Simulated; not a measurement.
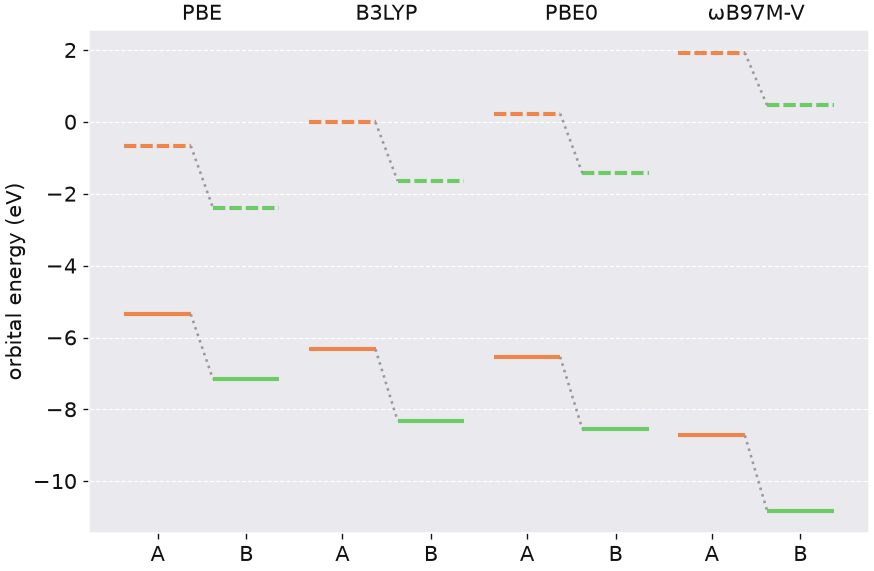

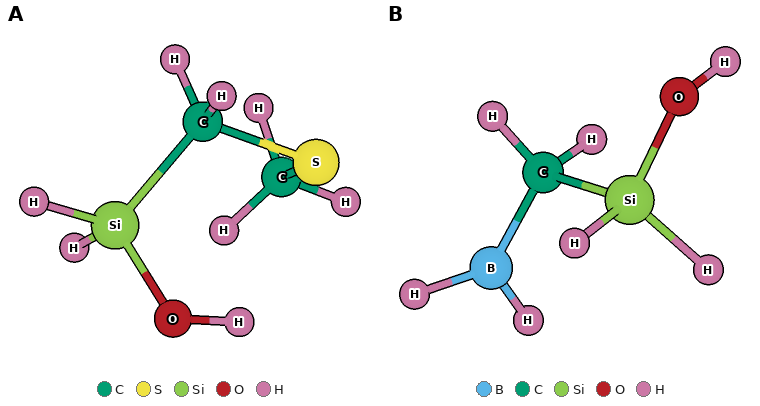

One change: A, C₂H₈OSSi (SMILES CSC[SiH2]O), becomes B, CH₇BOSi (SMILES BC[SiH2]O). CH₃S (bound through S) on C is replaced by BH₂. HOMO (solid) and LUMO (dashed) computed in def2-TZVPP at PBE0-D4/def2-TZVP geometries, both minima by their frequencies, gas phase. Empty levels above zero depend strongly on the basis.

What does the change do to HOMO and LUMO?

Answer. PBE: the HOMO falls by 1.81 eV, the LUMO falls by 1.73 eV, and the separation goes from 4.69 to 4.77 eV. B3LYP: the HOMO falls by 1.99 eV, the LUMO falls by 1.64 eV, and the separation goes from 6.32 to 6.68 eV. PBE0: the HOMO falls by 2.01 eV, the LUMO falls by 1.66 eV, and the separation goes from 6.77 to 7.12 eV. ωB97M-V: the HOMO falls by 2.09 eV, the LUMO falls by 1.46 eV, and the separation goes from 10.65 to 11.28 eV.

Do the functionals agree on the effect?

Answer. They agree on the direction for both levels; the HOMO shift lies between −2.09 and −1.81 eV and the LUMO shift between −1.73 and −1.46 eV, while the separations themselves differ by up to 6.5 eV between functionals.

Note: one conformer of each flexible molecule.
